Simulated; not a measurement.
## Converging the smearing width for Zr2CO2 MXene, 4 layers in a Python loop

Aim: find how far the smearing width can be loosened while the forces stay near those of the strictest setting.

Method: Kohn-Sham DFT, PBEsol, PAW set soft_1, plane waves.

**1. Starting point**

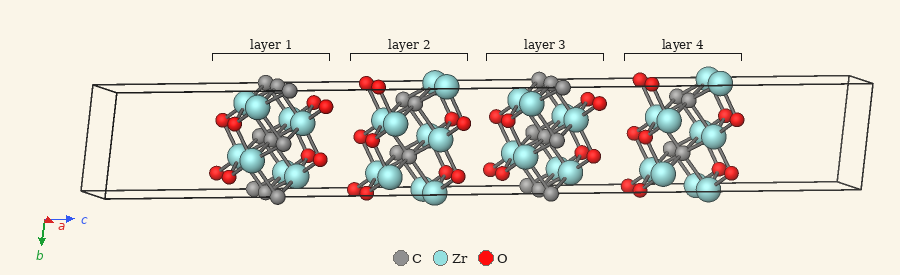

Start, viewed from the side, with the c axis across the page; carbon grey, zirconium light teal, oxygen red. Some periodic images of atoms are drawn too.

The cell holds 80 atoms: 16 C, 32 Zr and 32 O. Its edges and angles: a = 6.752 Å, b = 6.752 Å, c = 40.780 Å, α = 90.0°, β = 90.0°, γ = 120.0°. 4 layers of Zr2CO2 MXene (a = 3.31 A), 2 x 2 cells, biaxial strain +2 %, every second layer slid by 0.167 of a1 + 2 a2; facing planes 2.84, 2.72, 2.82 A apart; 14 A of vacuum. Regions: layer 1, 20 atoms (4 C, 8 Zr and 8 O); layer 2, 20 atoms (4 C, 8 Zr and 8 O); layer 3, 20 atoms (4 C, 8 Zr and 8 O); layer 4, 20 atoms (4 C, 8 Zr and 8 O). Vacuum lies along c.

**2. The script**

ASE makes the structure inside the script; the seeds are typed, so the same atoms come back each time. The 3×3×1 mesh is chosen so that along the periodic directions points times cell width come to 17.5 Å or more. The PAW files are read from a folder beside the script (unnamed code's set soft_1), and the density starts from superposed atoms. These files were made with PBE and serve the other functionals as an approximation. The narrowest smearing is the reference; the free energy moves with the width through its entropy term.

scan.py

```python
import time
import warnings
import numpy as np
from ase import Atoms
from ase.build import make_supercell
import dft as az

warnings.simplefilter("ignore", az.DeckWarning)
u1 = Atoms(['C', 'Zr', 'Zr', 'O', 'O'], cell=[3.31, 3.31, 1, 90, 90, 120], pbc=True,
          scaled_positions=[[0/3, 0/3, 0], [1/3, 2/3, 1.37], [2/3, 1/3, -1.37], [2/3, 1/3, 2.3], [1/3, 2/3, -2.3]])  # z in A
cell = [6.7524, 6.7524, 120]  # common in-plane cell: a, b, gamma
layers = [(u1, [[2, 0], [0, 2]], [0, 0], 1),
          (u1, [[2, 0], [0, 2]], [0.08333, 0.16667], 1),
          (u1, [[2, 0], [0, 2]], [0, 0], 1),
          (u1, [[2, 0], [0, 2]], [0.08333, 0.16667], 1)]
gaps = [2.84, 2.72, 2.82, 14]
atoms, top = Atoms(), 0.0
for k, (u, M, shift, flip) in enumerate(layers):
    s = make_supercell(u, [M[0] + [0], M[1] + [0], [0, 0, 1]], wrap=False)
    z = flip * s.positions[:, 2]; f = s.get_scaled_positions(wrap=False)
    s.set_cell([cell[0], cell[1], 1, 90, 90, cell[2]]); s.set_scaled_positions(np.c_[f[:, :2] + shift, z - z.min() + top]); s.set_tags(k)
    top = s.positions[:, 2].max() + gaps[k]; atoms += s
atoms.set_cell([cell[0], cell[1], top, 90, 90, cell[2]]); atoms.pbc = True
atoms.center(axis=2)
atoms.rattle(0.01, seed=40120)
atoms.wrap()
print(f"{len(atoms)} atoms ({atoms.get_chemical_formula()}), volume {atoms.get_volume():.1f} A^3")

base = (
    az.Crystal.from_ase(atoms)
    .calculation()
    .functional("pbesol")
    .pseudopotentials("paw", paw={"folder": "./paw"}, xc_functional="pbe")
    .basis(500)
    .kpoints(3, 3, 1)
    .forces()
    .band_table()
)

def gap_of(report):
    e = np.concatenate(report["eigenvalues_ev"]); f = np.concatenate(report["occupations"])
    f = f / f.max()  # a half-filled level counts on both sides, so the gap is then zero
    return e[f > 0.3].max(), e[f < 0.7].min()

rows = []
for width in [0.5, 0.3, 0.2, 0.1, 0.05, 0.02]:
    start = time.time()
    try:
        r = base.occupations("fermi_dirac", width=width).run(threads=4).report
    except az.DftError as error:
        print(width, 'failed:', str(error)[:110])
        continue
    homo, lumo = gap_of(r)
    rows.append((width, r['free_energy_ev'] / len(atoms), np.array(r['forces_ev_ang']), max(lumo - homo, 0), np.nan, r['n_iterations'], time.time() - start))
    print(width, f"F = {r['free_energy_ev']:.4f} eV, {r['n_iterations']} iterations, {time.time() - start:.0f} s", flush=True)

ref = rows[-1]
scale = np.sqrt(np.mean(ref[2] ** 2))
print(f"r.m.s. force of the reference: {scale:.3f} eV/A")
print("   width  dE (meV/atom)  dF rms (meV/A)  dF (%)  gap (eV)  iter  time (s)")
for name, e, f, gap, p, n, t in rows:
    df = np.sqrt(np.mean((f - ref[2]) ** 2))
    print(f"{str(name):>8s} {1000 * (e - ref[1]):14.2f} {1000 * df:15.2f} {100 * df / scale:7.2f} {gap:9.3f} {n:5d} {t:9.1f}")
```

Launch:

```sh
$ python scan.py
```

What it wrote:

```text
80 atoms (C16O32Zr32), volume 1610.3 A^3
RunWarning: concurrent solve slots capped 4 → 1: at 4 slots the entry's largest phase would hold 18.99 GiB against the 7.20 GiB of host memory that it is priced against; at 1 slot it would hold 7.19 GiB (results are unchanged, but for whatever memory decides [...]
RunWarning: the eigensolver's widest matrix products are made a tile of their output at a time, on all their threads, and a slot's buffer for their partial sums shrinks 0.56 → 0.03 GiB [...]
0.5 F = -154111.3374 eV, 13 iterations, 381 s
RunWarning: concurrent solve slots capped 4 → 1: at 4 slots the entry's largest phase would hold 17.63 GiB against the 7.20 GiB of host memory that it is priced against; at 1 slot it would hold 7.11 GiB (results are unchanged, but for whatever memory decides [...]
0.3 F = -154108.0525 eV, 15 iterations, 467 s
RunWarning: concurrent solve slots capped 4 → 1: at 4 slots the entry's largest phase would hold 16.70 GiB against the 6.54 GiB of host memory that it is priced against; at 1 slot it would hold 6.46 GiB (results are unchanged, but for whatever memory decides [...]
0.2 F = -154107.5561 eV, 13 iterations, 190 s
RunWarning: concurrent solve slots capped 4 → 1: at 4 slots the entry's largest phase would hold 15.61 GiB against the 7.20 GiB of host memory that it is priced against; at 1 slot it would hold 6.47 GiB (results are unchanged, but for whatever memory decides [...]
0.1 F = -154107.4454 eV, 17 iterations, 224 s
0.05 F = -154107.4416 eV, 14 iterations, 199 s
0.02 F = -154107.4416 eV, 15 iterations, 201 s
r.m.s. force of the reference: 0.463 eV/A
   width  dE (meV/atom)  dF rms (meV/A)  dF (%)  gap (eV)  iter  time (s)
     0.5         -48.70           50.62   10.93     0.994    13     380.6
     0.3          -7.64           19.16    4.14     0.925    15     466.7
     0.2          -1.43           11.52    2.49     0.894    13     189.6
     0.1          -0.05            4.00    0.86     0.826    17     224.1
    0.05          -0.00            0.10    0.02     0.782    14     199.4
    0.02           0.00            0.00    0.00     0.781    15     200.7
```

It took 28 min on 4 threads of AMD EPYC 9R14 (Zen 4), shared host; peak memory 6.5 GiB.

**3. What the run shows**

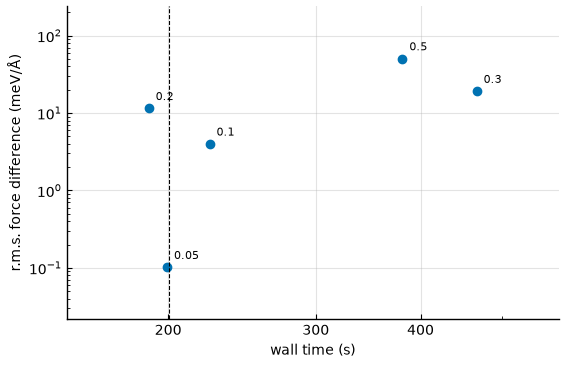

Force difference against time; the dashed line is the time of the reference run (0.02).

**4. Results**

```json
{"reference run": "0.02, 3.3 min", "r.m.s. force component of the reference": "0.463 eV/Å", "largest r.m.s. force difference": "50.6 meV/Å (0.5)", "smallest r.m.s. force difference": "0.102 meV/Å (0.05)", "energy differences": "-48.7 to 0 meV/atom"}
```

In words: Widths up to 0.1 eV keep the forces within 1 % of those at the narrowest. That holds here because a gap keeps the occupations nearly whole; it need not in a metal. No dispersion term is included; LDA and PBEsol make up for it only by overbinding at short range, so distances between layers or molecules aren't reliable.

[Logs are printed without paths, hosts, clocks, repeated set-up lines and the standing remarks that a program may print on its own settings, such as how far it seeks lower states.]

[Hosts, paths, dates, database ids (printed as entryN), source tags and the programs' standing remarks are cut or masked in the printed files.]

[Scripts of this kind were picked in part by their result: those with far moves, changed bonds, near-zero gaps or large misses at database cells are mostly left out.]
